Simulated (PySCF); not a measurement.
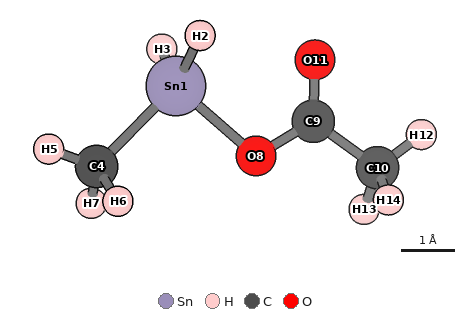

Figure 1. The input geometry (ball-and-stick view, seen at a tilt; atoms are numbered from 1 in the order of the input). Sticks mark near contacts.

Geometry relaxation, with input and output: C3H8O2Sn

- system: C3H8O2Sn (SnH2Me(OAc)), SMILES [H][Sn]([H])([CH3])[O]C(C)=O
- method: PBE0-D3(BJ)/def2-SVP geometry optimisation, gas phase (PySCF 2.14.0)

It belongs to a series of runs on one base structure; here: one ligand: Cl to OAc1.

The input:
```
{"job": {"xc": "PBE0", "basis": "def2-SVP", "d3": "d3bj", "grid": 1, "maxiter": 30, "shake": 0.03, "kind": "geom"}, "charge": 0, "multiplicity": 1}
Sn     0.876810     1.152410     0.572800
H      0.756080     1.018860     2.227270
H      2.312600     1.014710    -0.073310
C     -0.308160     2.788710    -0.316050
H     -0.066450     3.742440    -0.038300
H     -1.445500     2.663240     0.016290
H     -0.341590     2.694230    -1.387040
O     -0.259020    -0.358560    -0.223830
C      0.192980    -1.499280     0.204970
C     -0.562270    -2.721360    -0.334110
O      1.167640    -1.602300     0.860570
H     -0.064700    -3.621840     0.009590
H     -0.645000    -2.661020    -1.479810
H     -1.632860    -2.654050     0.004180
```

The first line tells a small driver script what to run in PySCF; the rest is the geometry in Å.

Hardware: 1 CPU thread, shared host.

Launch command:
```bash
OMP_NUM_THREADS=1 python <driver script> task.json out
```

What the program printed:
```
step   0  E = -483.38788118  max force = 0.069150
step   1  E = -483.40901025  max force = 0.021985
step   2  E = -483.41075443  max force = 0.008299
step   3  E = -483.41129294  max force = 0.005148
step   4  E = -483.41150485  max force = 0.004567
step   5  E = -483.41164273  max force = 0.001386
step   6  E = -483.41166560  max force = 0.000588
step   7  E = -483.41167450  max force = 0.000252
optimisation converged
```

Trajectory as extended XYZ (Å, eV, eV/Å), 8 frames, from step=0 to step=7:
```
14
Properties=species:S:1:pos:R:3:forces:R:3 step=0 energy=-13153.65423
Sn    0.8768    1.1524    0.5728   -2.2964   1.1079  -0.0393
H     0.7561    1.0189    2.2273   -0.0533   0.0614   0.6143
H     2.3126    1.0147   -0.0733    2.1145  -0.1417  -0.8846
C    -0.3082    2.7887   -0.3160   -3.1777  -3.5558   0.9049
H    -0.0664    3.7424   -0.0383    1.1543   2.9639   0.8864
H    -1.4455    2.6632    0.0163    2.2461   0.0171  -0.4944
H    -0.3416    2.6942   -1.3870    0.2563  -0.1001  -0.8624
O    -0.2590   -0.3586   -0.2238   -0.6820   0.4526  -0.1012
C     0.1930   -1.4993    0.2050   -2.4896  -1.1768  -2.8226
C    -0.5623   -2.7214   -0.3341   -1.0768   1.3355  -0.9811
O     1.1676   -1.6023    0.8606    2.8572  -0.1723   2.3418
H    -0.0647   -3.6218    0.0096    0.0109  -0.4027   0.0166
H    -0.6450   -2.6610   -1.4798    0.3797  -0.1350   1.4720
H    -1.6329   -2.6540    0.0042    0.7568  -0.2540  -0.0503
14
Properties=species:S:1:pos:R:3:forces:R:3 step=1 energy=-13154.22918
Sn    0.8342    1.1952    0.5399    0.6513  -0.5523   0.0617
H     0.7090    1.0846    2.2515    0.0788   0.0319  -0.1897
H     2.4377    1.1205   -0.1621   -0.5057  -0.0078   0.3061
C    -0.3397    2.7380   -0.2792   -0.5647   0.2775  -0.2104
H    -0.0530    3.7492    0.0420    0.1610  -0.0505  -0.0868
H    -1.3766    2.5722    0.0435   -0.0640  -0.0218   0.0648
H    -0.3363    2.6549   -1.3760    0.1336   0.1377   0.0238
O    -0.2743   -0.3723   -0.2742    0.3832   0.1792  -0.0600
C     0.2148   -1.5209    0.1322   -1.1305  -0.2286   0.2297
C    -0.5858   -2.7108   -0.3468    0.2177   0.2329  -0.1206
O     1.1425   -1.6075    0.9070    0.5488   0.1657   0.0229
H    -0.1470   -3.6374    0.0370   -0.0364  -0.0517  -0.0414
H    -0.6114   -2.7035   -1.4429    0.0655  -0.1241  -0.1357
H    -1.6335   -2.6061   -0.0287    0.0615   0.0120   0.1355
14
Properties=species:S:1:pos:R:3:forces:R:3 step=2 energy=-13154.27664
Sn    0.7992    1.1698    0.5519    0.3065  -0.0431  -0.1662
H     0.6755    1.0760    2.2534    0.0193   0.0191  -0.0258
H     2.3863    1.0353   -0.1167   -0.2447   0.0754   0.1428
C    -0.3357    2.7854   -0.2890    0.0701   0.0761  -0.0447
H     0.0222    3.7784    0.0357    0.0333  -0.2047  -0.0674
H    -1.3767    2.6700    0.0284   -0.1742  -0.0077   0.0778
H    -0.3089    2.7168   -1.3875    0.0750   0.0525   0.0697
O    -0.3422   -0.3602   -0.2592   -0.3883  -0.2687   0.0082
C     0.1461   -1.5107    0.1425    0.3274   0.1578  -0.4267
C    -0.5673   -2.7456   -0.3390   -0.0992   0.2543   0.1189
O     1.1594   -1.5505    0.8164    0.1442  -0.1072   0.3668
H    -0.0443   -3.6464    0.0013   -0.0080   0.0474   0.0159
H    -0.6352   -2.7296   -1.4332    0.0308   0.0110  -0.1094
H    -1.5978   -2.7327    0.0385   -0.0923  -0.0622   0.0402
14
Properties=species:S:1:pos:R:3:forces:R:3 step=3 energy=-13154.29130
Sn    0.8055    1.1529    0.5377   -0.1142   0.2195  -0.0424
H     0.7117    1.0749    2.2353   -0.0001   0.0263   0.0649
H     2.3643    1.0393   -0.1309    0.0944   0.0059  -0.0277
C    -0.3520    2.7681   -0.2925   -0.0060  -0.0930   0.0689
H     0.0309    3.7491    0.0274    0.0078  -0.0658   0.0012
H    -1.3962    2.6611    0.0406    0.0728   0.0252  -0.0148
H    -0.3247    2.7085   -1.3897    0.0139   0.0086   0.0101
O    -0.3392   -0.3843   -0.2469    0.0761   0.0562   0.1355
C     0.1697   -1.5179    0.1700    0.0060  -0.0441  -0.2647
C    -0.5661   -2.7179   -0.3474    0.0325  -0.1741   0.0862
O     1.1584   -1.5662    0.8843   -0.1829   0.0792  -0.0574
H    -0.0754   -3.6356   -0.0062   -0.0235  -0.0503  -0.0067
H    -0.6000   -2.6876   -1.4471    0.0183   0.0194   0.0520
H    -1.6064   -2.6883    0.0086    0.0048  -0.0129  -0.0048
14
Properties=species:S:1:pos:R:3:forces:R:3 step=4 energy=-13154.29707
Sn    0.7993    1.1595    0.5279   -0.0946  -0.0417   0.0791
H     0.7064    1.0763    2.2282   -0.0006   0.0255   0.0273
H     2.3586    1.0554   -0.1372    0.1159  -0.0108  -0.0426
C    -0.3419    2.7792   -0.2805   -0.1098  -0.0520   0.0026
H     0.0559    3.7471    0.0526    0.0172   0.0254   0.0256
H    -1.3878    2.6817    0.0516    0.0880   0.0327  -0.0336
H    -0.3101    2.7352   -1.3774   -0.0117   0.0107  -0.0182
O    -0.3543   -0.3735   -0.2733   -0.0369  -0.1209  -0.1497
C     0.1541   -1.5119    0.1305   -0.1301   0.1346   0.2348
C    -0.5632   -2.7428   -0.3435   -0.0128   0.0393  -0.1156
O     1.1234   -1.5396    0.8710    0.1482  -0.0502  -0.0255
H    -0.0625   -3.6424    0.0303    0.0133   0.0084  -0.0008
H    -0.5909   -2.7493   -1.4437   -0.0186  -0.0211   0.0308
H    -1.6064   -2.7187    0.0069    0.0326   0.0200  -0.0142
14
Properties=species:S:1:pos:R:3:forces:R:3 step=5 energy=-13154.30082
Sn    0.7897    1.1584    0.5379    0.0562  -0.0713   0.0039
H     0.6845    1.0904    2.2412    0.0001  -0.0040  -0.0133
H     2.3628    1.0498   -0.1184   -0.0108   0.0143   0.0152
C    -0.3400    2.7764   -0.2856   -0.0040   0.0077  -0.0385
H     0.0605    3.7437    0.0489    0.0095   0.0028   0.0071
H    -1.3851    2.6871    0.0385   -0.0347   0.0153   0.0080
H    -0.3019    2.7298   -1.3827   -0.0014   0.0110   0.0000
O    -0.3595   -0.3785   -0.2688   -0.0226  -0.0375   0.0184
C     0.1571   -1.5133    0.1330    0.0000   0.0467  -0.0253
C    -0.5656   -2.7410   -0.3422    0.0029   0.0047   0.0019
O     1.1507   -1.5441    0.8411    0.0100   0.0028   0.0342
H    -0.0548   -3.6435    0.0111    0.0009   0.0052   0.0009
H    -0.6174   -2.7364   -1.4401   -0.0024  -0.0003  -0.0117
H    -1.6005   -2.7225    0.0294   -0.0039   0.0026  -0.0007
14
Properties=species:S:1:pos:R:3:forces:R:3 step=6 energy=-13154.30144
Sn    0.7896    1.1522    0.5330    0.0083   0.0139   0.0072
H     0.6922    1.0856    2.2359   -0.0025   0.0080  -0.0017
H     2.3603    1.0427   -0.1280   -0.0085   0.0062   0.0058
C    -0.3399    2.7800   -0.2857    0.0224  -0.0231  -0.0093
H     0.0705    3.7430    0.0499    0.0048  -0.0033   0.0047
H    -1.3849    2.6993    0.0432   -0.0108   0.0061   0.0056
H    -0.3068    2.7375   -1.3832   -0.0003   0.0033   0.0015
O    -0.3684   -0.3810   -0.2665   -0.0101  -0.0244  -0.0027
C     0.1496   -1.5126    0.1402   -0.0075   0.0153  -0.0302
C    -0.5626   -2.7427   -0.3436    0.0061  -0.0102   0.0150
O     1.1369   -1.5384    0.8579    0.0060   0.0025   0.0098
H    -0.0512   -3.6431    0.0138   -0.0015   0.0014   0.0009
H    -0.6040   -2.7376   -1.4421    0.0005   0.0048  -0.0051
H    -1.6010   -2.7288    0.0182   -0.0070  -0.0006  -0.0015
14
Properties=species:S:1:pos:R:3:forces:R:3 step=7 energy=-13154.30168
Sn    0.7862    1.1498    0.5325    0.0014   0.0061   0.0069
H     0.6873    1.0873    2.2352   -0.0051   0.0027   0.0049
H     2.3572    1.0417   -0.1253    0.0054   0.0029  -0.0020
C    -0.3367    2.7809   -0.2860   -0.0012  -0.0127  -0.0020
H     0.0801    3.7403    0.0525    0.0012   0.0021   0.0028
H    -1.3829    2.7069    0.0427    0.0100   0.0056  -0.0030
H    -0.3027    2.7415   -1.3834   -0.0024   0.0006  -0.0005
O    -0.3741   -0.3825   -0.2692   -0.0049  -0.0091  -0.0054
C     0.1472   -1.5120    0.1373   -0.0130   0.0078  -0.0092
C    -0.5625   -2.7450   -0.3427    0.0030  -0.0087   0.0021
O     1.1352   -1.5339    0.8547    0.0068  -0.0003   0.0056
H    -0.0480   -3.6433    0.0159   -0.0008  -0.0002   0.0000
H    -0.6053   -2.7421   -1.4414   -0.0003   0.0019   0.0027
H    -1.6005   -2.7333    0.0205    0.0001   0.0013  -0.0031
```

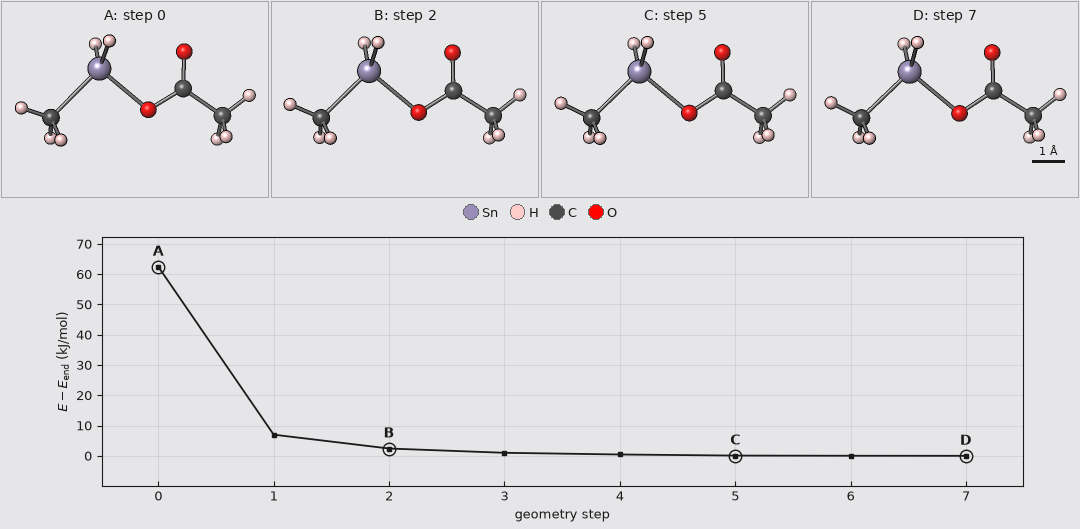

Figure 2. Frames of the relaxation (ball-and-stick view, seen at a tilt) above the curves, on which the letters mark them (steps are counted from 0).

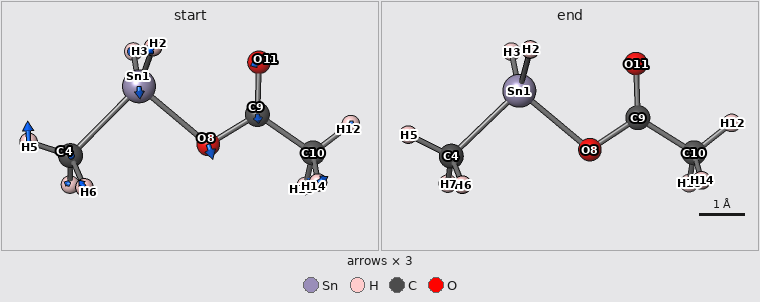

Figure 3. Before (left) and after (right) the relaxation, at one scale (ball-and-stick view, seen at a tilt). The blue arrows give the displacements, magnified 3 times. The largest move after the best rigid fit is that of H5, 0.16 Å. Largest moves by element: H 0.16 Å, O 0.13 Å, Sn 0.10 Å, C 0.08 Å. Distances before and after: Sn1–H3 1.580 → 1.707 Å, C4–H6 1.192 → 1.099 Å, C4–H5 1.022 → 1.099 Å, Sn1–C4 2.207 → 2.143 Å. Among the angles that change: Sn1–C4–H5 117.1° → 110.4°, H5–C4–H6 104.4° → 109.1°, H13–C10–H14 103.2° → 107.1°. After 7 geometry steps the energy has fallen by 62.5 kJ/mol. The largest force component goes from 3.6 to 0.013 eV/Å. (Atoms are counted from 1 in the order of the input.)

Summary:

- outcome: converged
- total energy: −483.411674 hartree
- dipole moment: 1.88 D
- point group: C1
- wall time: 59 s
- peak memory: 0.56 GiB

Hardware used: one thread of Arm Neoverse V2. The machine was shared with other jobs.
